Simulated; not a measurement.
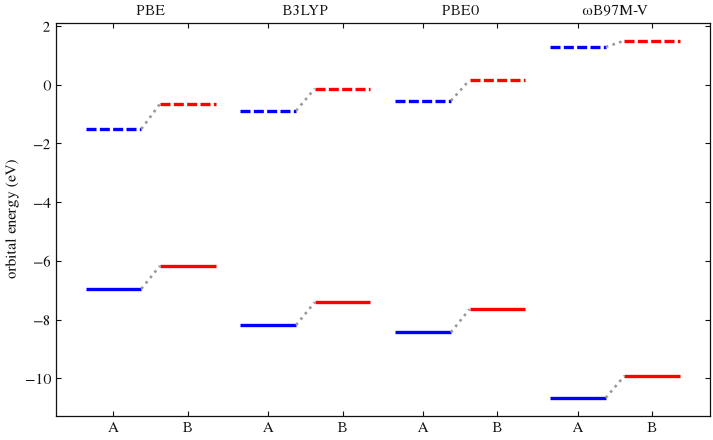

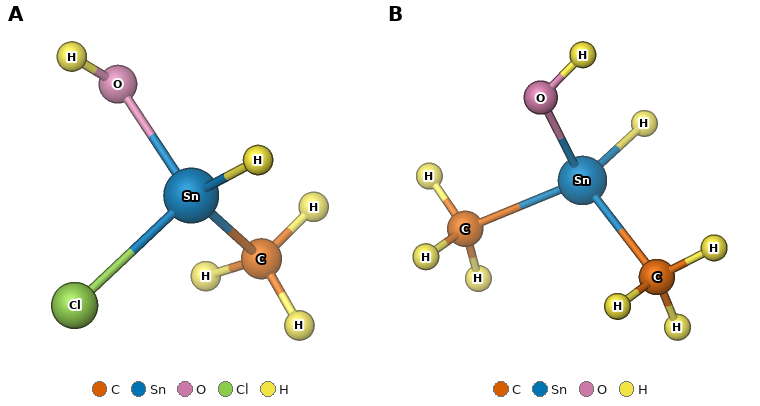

One change: A, CH₅ClOSn (SMILES [CH3][Sn@@H]([OH])[Cl]), becomes B, C₂H₈OSn (SMILES [CH3][SnH]([CH3])[OH]). Cl on Sn is replaced by CH₃. HOMO (solid) and LUMO (dashed) computed in def2-TZVPP at PBE0-D4/def2-TZVP geometries, both minima by their frequencies, gas phase. Empty levels above zero depend strongly on the basis.

What does the change do to HOMO and LUMO?

Answer. PBE: the HOMO rises by 0.78 eV, the LUMO rises by 0.85 eV, and the separation goes from 5.44 to 5.52 eV. B3LYP: the HOMO rises by 0.78 eV, the LUMO rises by 0.75 eV, and the separation goes from 7.30 to 7.28 eV. PBE0: the HOMO rises by 0.79 eV, the LUMO rises by 0.70 eV, and the separation goes from 7.89 to 7.80 eV. ωB97M-V: the HOMO rises by 0.75 eV, the LUMO rises by 0.21 eV, and the separation goes from 11.95 to 11.42 eV.

Do the functionals agree on the effect?

Answer. They agree on the direction for both levels; the HOMO shift lies between 0.75 and 0.79 eV and the LUMO shift between 0.21 and 0.85 eV, while the separations themselves differ by up to 6.5 eV between functionals.

Caveats: core potentials past krypton; spin-orbit coupling is left out, and with Sn it can shift these values.
